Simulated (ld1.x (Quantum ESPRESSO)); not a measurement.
# An ultrasoft potential for Er, from input to tests

Do these settings give a usable potential? It is generated, then checked for transferability, scattering, ghosts and hardness.

Method: ld1.x (Quantum ESPRESSO) 7.5, LDA (PW92), scalar-relativistic.

**1. The atom and the settings**

The settings as typed:

- element: erbium (Er, Z = 68)
- type: ultrasoft
- frozen core: [Kr]
- valence charge: 32
- reference configuration: 4d10 4f12 5s2 5p6 5d0.5 6s1.5 6p0
- partial waves: 5s (bound): rcut 1.90, rcutus 2.15 bohr; 6s (bound): rcut 1.90, rcutus 2.15 bohr; 5p (bound): rcut 2.70, rcutus 3.35 bohr; 6p (bound, empty): rcut 2.70, rcutus 3.35 bohr; 4d (bound): rcut 0.80, rcutus 0.95 bohr; 5d (bound): rcut 0.80, rcutus 0.95 bohr; 4f (bound): rcut 0.85, rcutus 1.05 bohr; 4f channel at 0.4 Ry: rcut 0.85, rcutus 1.05 bohr
- local potential: all-electron potential smoothed inside 1.85 bohr (lloc = -2)
- core correction: not asked for
- augmentation charge: PSQ, radius 0.80 bohr

An earlier all-electron run gives the scale for the radii.

All-electron outer shells of the reference configuration (LDA (PW92), scalar-relativistic, ld1.x):

```tsv
shell	level (eV)	outermost node (bohr)	outermost maximum (bohr)
4s	-424.65	0.27	0.47
4p	-313.60	0.27	0.49
4d	-164.86	0.25	0.51
5s	-51.63	0.60	1.11
5p	-26.17	0.65	1.28
6s	-3.91	1.52	3.34
4f	-3.01	–	0.51
6p	-1.19	1.87	4.80
5d	-0.95	0.73	2.16
```

**2. Generation**

Input file Er.in:

```
 &input
   title='Er', zed=68., rel=1, dft='PW', iswitch=3,
   config='[Xe] 4f12 5d0.5 6s1.5 6p0',
   nld=4, rlderiv=3.65, eminld=-14.0, emaxld=5.0, deld=0.04
 /
 &inputp
   pseudotype=3, tm=.true., lloc=-2, rcloc=1.85,
   nlcc=.false.,
   which_augfun='PSQ', rmatch_augfun=0.80,
   file_pseudopw='Er.UPF', file_wfcaegen='ae.wfc', file_wfcncgen='nc.wfc', file_beta='beta', file_chi='chi', file_wfcusgen='us.wfc'
 /
8
5S  1  0   2.00   0.00  1.90  2.15  0.0
6S  2  0   1.50   0.00  1.90  2.15  0.0
5P  2  1   6.00   0.00  2.70  3.35  0.0
6P  3  1   0.00   0.00  2.70  3.35  0.0
4D  3  2  10.00   0.00  0.80  0.95  0.0
5D  4  2   0.50   0.00  0.80  0.95  0.0
4F  4  3  12.00   0.00  0.85  1.05  0.0
4F  4  3   0.00   0.40  0.85  1.05  0.0
 &test
   configts(1)='4d10 4f12 5s2 5p6 5d0.5 6s1.5 6p0'
 /
```

The run is started by

```console
$ ld1.x < Er.in > Er.out
```

What the program wrote to Er.out (without the banner and most projector matrices):

```text
     Program LD1 v.7.5
     --------------------------- All-electron run ----------------------------

     Er
     scalar relativistic calculation

     atomic number is 68.00
     dft =PW   lsd =0 sic =0 latt =0  beta=0.20 tr2=1.0E-14
     Exchange-correlation= PW
                           (   1   4   0   0   0   0   0)
     mesh =1267 r(mesh) = 100.03222 a.u. xmin = -7.00 dx = 0.01250
     1 Ry =  13.60569312 eV, c = 137.03599908

     n l     nl                  e(Ry)          e(Ha)          e(eV)
     1 0     1S 1( 2.00)     -4213.3204     -2106.6602    -57325.1437
     2 0     2S 1( 2.00)      -707.8814      -353.9407     -9631.2164
     2 1     2P 1( 6.00)      -626.3292      -313.1646     -8521.6433
     3 0     3S 1( 2.00)      -158.5500       -79.2750     -2157.1820
     3 1     3P 1( 6.00)      -133.7458       -66.8729     -1819.7040
     4 0     4S 1( 2.00)       -31.2110       -15.6055      -424.6468
     4 1     4P 1( 6.00)       -23.0490       -11.5245      -313.5981
     3 2     3D 1(10.00)      -102.6431       -51.3216     -1396.5307
     5 0     5S 1( 2.00)        -3.7950        -1.8975       -51.6330
     5 1     5P 1( 6.00)        -1.9232        -0.9616       -26.1660
     4 2     4D 1(10.00)       -12.1171        -6.0586      -164.8617
     4 3     4F 1(12.00)        -0.2211        -0.1105        -3.0077
     5 2     5D 1( 0.50)        -0.0695        -0.0348        -0.9460
     6 0     6S 1( 1.50)        -0.2873        -0.1436        -3.9086
     6 1     6P 1( 0.00)        -0.0877        -0.0438        -1.1931

     final scf error:  9.6E-15 reached in  35 iterations

     Etot =  -26156.110305 Ry,  -13078.055153 Ha, -355872.010104 eV

     Ekin =   28354.390650 Ry,   14177.195325 Ha,  385781.137872 eV
     Encl =  -64213.561824 Ry,  -32106.780912 Ha, -873670.016511 eV
     Eh   =   10241.814683 Ry,    5120.907342 Ha,  139346.987602 eV
     Exc  =    -538.753814 Ry,    -269.376907 Ha,   -7330.119066 eV

     normalization and overlap integrals

     s(1S/1S) =  1.000000  <r> =   0.0204  <r2> =    0.0006  r(max) =   0.0128
     s(2S/2S) =  1.000000  <r> =   0.0865  <r2> =    0.0088  r(max) =   0.0728
     s(2P/2P) =  1.000000  <r> =   0.0767  <r2> =    0.0072  r(max) =   0.0596
     s(3S/3S) =  1.000000  <r> =   0.2256  <r2> =    0.0581  r(max) =   0.2081
     s(3P/3P) =  1.000000  <r> =   0.2247  <r2> =    0.0585  r(max) =   0.2030
     s(4S/4S) =  1.000000  <r> =   0.5084  <r2> =    0.2919  r(max) =   0.4750
     s(4P/4P) =  1.000000  <r> =   0.5393  <r2> =    0.3311  r(max) =   0.4931
     s(3D/3D) =  1.000000  <r> =   0.2039  <r2> =    0.0488  r(max) =   0.1662
     s(5S/5S) =  1.000000  <r> =   1.2530  <r2> =    1.7716  r(max) =   1.1113
     s(5P/5P) =  1.000000  <r> =   1.5010  <r2> =    2.5770  r(max) =   1.2751
     s(4D/4D) =  1.000000  <r> =   0.5840  <r2> =    0.3962  r(max) =   0.5120
     s(4F/4F) =  1.000001  <r> =   0.8343  <r2> =    0.9853  r(max) =   0.5056
     s(5D/5D) =  1.000000  <r> =   3.7448  <r2> =   18.5568  r(max) =   2.1554
     s(6S/6S) =  1.000000  <r> =   4.0088  <r2> =   18.3888  r(max) =   3.3384
     s(6P/6P) =  1.000000  <r> =   5.9347  <r2> =   40.8828  r(max) =   4.7970

     ------------------------ End of All-electron run ------------------------

     --------------------- Generating US pseudopotential ---------------------

      Generating local potential from pseudized AE potential:
      Matching radius rcloc =   1.8500
      Enforcing V''(0)=0 (lloc=-2)

      Local pseudo, rcloc= 1.832 Estimated cut-off energy=     9.56 Ry
      Wfc-us  5S rcutus= 2.129  Estimated cut-off energy=    12.29 Ry
      Wfc-us  6S rcutus= 2.129  Estimated cut-off energy=    24.94 Ry
      Wfc-us  5P rcutus= 3.338  Estimated cut-off energy=     8.05 Ry
      Wfc-us  6P rcutus= 3.338  Estimated cut-off energy=     6.21 Ry
      Wfc-us  4D rcutus= 0.956  Estimated cut-off energy=   133.50 Ry
      Wfc-us  5D rcutus= 0.956  Estimated cut-off energy=   234.09 Ry
      Wfc-us  4F rcutus= 1.057  Estimated cut-off energy=   141.15 Ry
      Wfc-us  4F rcutus= 1.057  Estimated cut-off energy=   146.25 Ry

     Q pseudized with Bessel functions
     Expected ecutrho=     873.5768 due to l1=  3   l2=  3

     ------------------- End of pseudopotential generation -------------------

     [... the all-electron block is printed once more ...]


     Computing logarithmic derivative in   3.66659

       Warning: n=3, l=1 expected 1 nodes, found 0
       Setting wfc to zero for this iteration
       (This warning will only be printed once per wavefunction)

       Zero norm: self consistency problem; state:  7 (l=  1, j=0.0)
     Computing logarithmic derivative in   3.66659
     Computing the partial wave expansion
     R is outside the sphere for l=    0 j= 0.00
     R is outside the sphere for l=    0 j= 0.00
     R is outside the sphere for l=    1 j= 0.00
     R is outside the sphere for l=    1 j= 0.00
     R is outside the sphere for l=    2 j= 0.00
     R is outside the sphere for l=    2 j= 0.00
     R is outside the sphere for l=    3 j= 0.00
     R is outside the sphere for l=    3 j= 0.00

     ---------------------- Testing the pseudopotential ----------------------

     Er
     scalar relativistic calculation

     atomic number is 68.00   valence charge is 32.00
     dft =PW   lsd =0 sic =0 latt =0  beta=0.20 tr2=1.0E-14
     mesh =1267 r(mesh) = 100.03222 xmin = -7.00 dx = 0.01250

     n l     nl             e AE (Ry)        e PS (Ry)    De AE-PS (Ry)
     3 2     4D   1(10.00)      -12.11711      -12.11707       -0.00004
     4 3     4F   1(12.00)       -0.22106       -0.22103       -0.00003
     1 0     5S   1( 2.00)       -3.79496       -3.79493       -0.00003
     2 1     5P   1( 6.00)       -1.92317       -1.92314       -0.00002
     4 2     5D   1( 0.50)       -0.06953       -0.06952       -0.00001
     2 0     6S   1( 1.50)       -0.28727       -0.28727       -0.00000
     3 1     6P   1( 0.00)       -0.08769       -0.08769        0.00000

     eps = 1.4E-15  iter = 10

     Etot =  -26156.110305 Ry,  -13078.055153 Ha, -355872.010104 eV
     Etotps = -1107.187849 Ry,    -553.593924 Ha,  -15064.058100 eV

     Ekin =     306.417810 Ry,     153.208905 Ha,    4169.026696 eV
     Encl =   -2051.382423 Ry,   -1025.691212 Ha,  -27910.479730 eV
     Ehrt =     986.977678 Ry,     493.488839 Ha,   13428.515410 eV
     Ecxc =     -72.875764 Ry,     -36.437882 Ha,    -991.525284 eV
     Epseu=    -276.325150 Ry,    -138.162575 Ha,   -3759.595192 eV

     ---------------------- End of pseudopotential test ----------------------
```

Wall time 4 s (1 thread of Neoverse-V1, shared host). This counts the later configuration tests of the new file too.

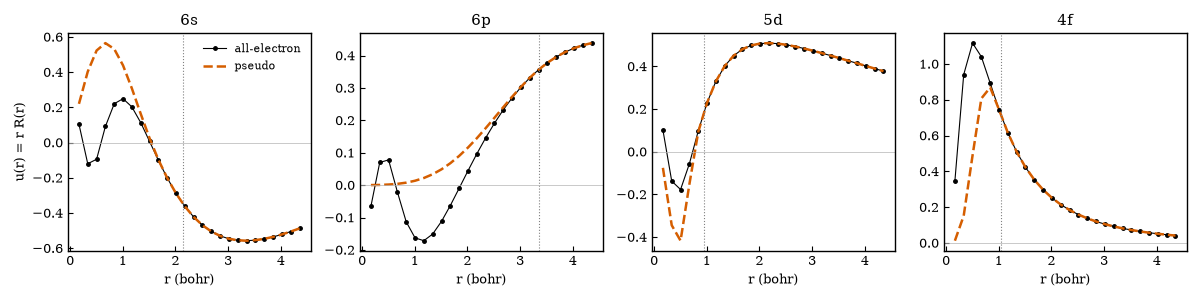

All-electron and pseudo partial waves (6s, 6p, 5d, 4f), with the matching radii dotted. The curves join 26 sampled radii, too few to resolve the innermost nodes.

**3. Testing the new file in other configurations**

Input file Er.test.in:

```
 &input
   title='Er', zed=68., rel=1, dft='PW', iswitch=2,
   config='[Xe] 4f12 5d0.5 6s1.5 6p0'
 /
 &test
   file_pseudo='Er.UPF', nconf=10,
   configts(1)='4d10 4f12 5s2 5p6 5d0.5 6s1.5 6p0',
   configts(2)='4d10 4f12 5s2 5p6 5d0 6s2 6p0',
   configts(3)='4d10 4f12 5s2 5p6 5d0 6s1 6p0',
   configts(4)='4d10 4f12 5s2 5p6 5d0 6s0 6p0',
   configts(5)='4d10 4f11 5s2 5p6 5d1 6s2 6p0',
   configts(6)='4d10 4f12 5s2 5p6 5d1 6s1 6p0',
   configts(7)='4d10 4f12 5s2 5p5 5d0 6s2 6p0',
   configts(8)='4d10 4f12 5s2 5p6 5d0 6s1 6p1',
   configts(9)='4d10 4f12 5s2 5p6 5d0.5 6s1.5 6p0', lsdts(9)=1,
   configts(10)='4d10 4f12 5s2 5p6 5d0 6s2 6p0', lsdts(10)=1
 /
```

The run is started by

```console
$ ld1.x < Er.test.in > Er.test.out
```

Er.test.out, the pseudopotential blocks, each with the warnings that came before it:

```text
     Warning: n=3, l=1 expected 1 nodes, found 0
     ---------------------- Testing the pseudopotential ----------------------

     Er
     scalar relativistic calculation

     atomic number is 68.00   valence charge is 32.00
     dft =PW   lsd =0 sic =0 latt =0  beta=0.20 tr2=1.0E-14
     mesh =1267 r(mesh) = 100.03222 xmin = -7.00 dx = 0.01250

     n l     nl             e AE (Ry)        e PS (Ry)    De AE-PS (Ry)
     3 2     4D   1(10.00)      -12.11711      -12.11707       -0.00004
     4 3     4F   1(12.00)       -0.22106       -0.22103       -0.00003
     1 0     5S   1( 2.00)       -3.79496       -3.79493       -0.00003
     2 1     5P   1( 6.00)       -1.92317       -1.92314       -0.00002
     4 2     5D   1( 0.50)       -0.06953       -0.06952       -0.00001
     2 0     6S   1( 1.50)       -0.28727       -0.28727       -0.00000
     3 1     6P   1( 0.00)       -0.08769       -0.08769        0.00000

     eps = 1.4E-15  iter = 10

     Etot =  -26156.110305 Ry,  -13078.055153 Ha, -355872.010103 eV
     Etotps = -1107.187849 Ry,    -553.593924 Ha,  -15064.058100 eV

     Ekin =     306.417810 Ry,     153.208905 Ha,    4169.026697 eV
     Encl =   -2051.382423 Ry,   -1025.691212 Ha,  -27910.479730 eV
     Ehrt =     986.977678 Ry,     493.488839 Ha,   13428.515409 eV
     Ecxc =     -72.875764 Ry,     -36.437882 Ha,    -991.525284 eV
     Epseu=    -276.325150 Ry,    -138.162575 Ha,   -3759.595192 eV

     ---------------------- End of pseudopotential test ----------------------

     Warning: convergence not achieved
     Warning: n=2, l=1 expected 0 nodes, found 1
     Warning: n=3, l=2 expected 0 nodes, found 1
     ---------------------- Testing the pseudopotential ----------------------

     Er
     [...]
     n l     nl             e AE (Ry)        e PS (Ry)    De AE-PS (Ry)
     3 2     4D   1(10.00)      -12.14203      -12.10448       -0.03755  !
     4 3     4F   1(12.00)       -0.24675       -0.21256       -0.03419  !
     1 0     5S   1( 2.00)       -3.82367       -3.79400       -0.02967  !
     2 1     5P   1( 6.00)       -1.94984       -1.92108       -0.02876  !
     4 2     5D   1( 0.00)       -0.07925       -0.06239       -0.01686  !
     2 0     6S   1( 2.00)       -0.29294       -0.27746       -0.01548  !
     3 1     6P   1( 0.00)       -0.08688       -0.08688        0.00000

     eps = 1.3E-02  iter =201

     Etot =  -26156.218164 Ry,  -13078.109082 Ha, -355873.477592 eV
     Etotps = -1104.656848 Ry,    -552.328424 Ha,  -15029.622083 eV
     dEtot_ae =      -0.107858 Ry
     dEtot_ps =       2.531001 Ry,   Delta E=      -2.638859 Ry

     [...]
     ---------------------- End of pseudopotential test ----------------------

     Warning: convergence not achieved
     Warning: n=1, l=0 expected 0 nodes, found 1
     Warning: n=4, l=3 expected 0 nodes, found 1
     ---------------------- Testing the pseudopotential ----------------------

     Er
     [...]
     n l     nl             e AE (Ry)        e PS (Ry)    De AE-PS (Ry)
     3 2     4D   1(10.00)      -12.63108      -12.43676       -0.19432  !
     4 3     4F   1(12.00)       -0.73681       -0.55741       -0.17940  !
     1 0     5S   1( 2.00)       -4.31912       -4.16566       -0.15346  !
     2 1     5P   1( 6.00)       -2.44368       -2.30045       -0.14323  !
     4 2     5D   1( 0.00)       -0.51023       -0.40885       -0.10138  !
     2 0     6S   1( 1.00)       -0.68584       -0.60272       -0.08312  !
     3 1     6P   1( 0.00)       -0.41302       -0.41302        0.00000

     eps = 2.7E-01  iter =201

     Etot =  -26155.733148 Ry,  -13077.866574 Ha, -355866.878623 eV
     Etotps = -1095.014156 Ry,    -547.507078 Ha,  -14898.426573 eV
     dEtot_ae =       0.377157 Ry
     dEtot_ps =      12.173693 Ry,   Delta E=     -11.796536 Ry

     [...]
     ---------------------- End of pseudopotential test ----------------------
```

9 tests gave no usable energy difference (4d10 4f12 5s2 5p6 5d0 6s2 6p0; 4d10 4f12 5s2 5p6 5d0 6s1 6p0; 4d10 4f12 5s2 5p6 5d0 6s0 6p0; 4d10 4f11 5s2 5p6 5d1 6s2 6p0; others); the test run stopped with "negative rho".

**4. Logarithmic derivatives**

Taken from the files of the generation run. The phase is arctan(r·u′/u) with u = r·R, unwrapped, with energies in Ry. A pole is an energy at which the radial function vanishes at the test radius. The pseudo phase is shifted by a multiple of π to meet the all-electron one at the reference energy. Levels narrower than the energy grid can be missing from the poles. Left out: s, where the overlap operator is not positive , so their phases aren't trusted. The last column is the largest difference on the grid between −1 and +1 Ry.

```tsv
channel	radius (bohr)	reference (Ry)	poles AE	poles PS	window around the reference with phases within 0.05 rad (Ry)	largest difference near zero (rad)
p	3.67	-0.09	-1.89, 1.62	-1.89, 1.49	below 2.1	0.014
d	3.67	-0.07	0.30, 3.33	0.30, 3.35	the whole range	0.001
f	3.67	-0.22	-0.22, 2.29	-0.22, 2.29	below 3.8	0.000
```

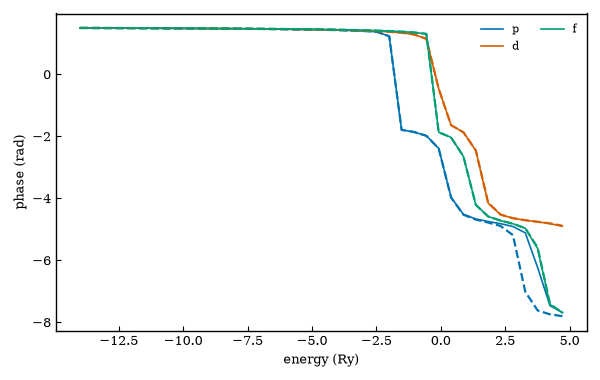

All-electron (solid) and pseudo (dashed) phases against energy.

**5. Cutoff and ghost test in a Bessel basis**

This step uses the generator's waves and projectors in a separate script. Basis: spherical Bessel functions vanishing at 20 bohr, q² up to the cutoff; potential fixed at the reference.

No cutoffs are read. The overlap operator is not positive in s (lowest eigenvalue -0.208), so the test is not defined there. The ghost test is not conclusive.

**6. Results**

| quantity | value |
| --- | --- |
| cutoffs | not determined |
| bound ghosts | not determined |
| configuration tests | no usable energy difference |
| largest phase difference near zero energy, channels read | 0.014 rad |
| lowest eigenvalue of the overlap (Bessel basis) | -0.208 (s) |
| density cutoff estimated by the generator | 874 Ry |

The overlap operator is not positive definite in s, so a plane-wave run would break down once the basis is large enough. The test run broke off, so later configurations gave nothing; no test gave an energy difference. No cutoffs are read. Ghosts could not be judged. Near zero energy the phases of the channels with partial waves that could be evaluated agree within 0.014 rad. All of this concerns the isolated atom, not yet a solid.
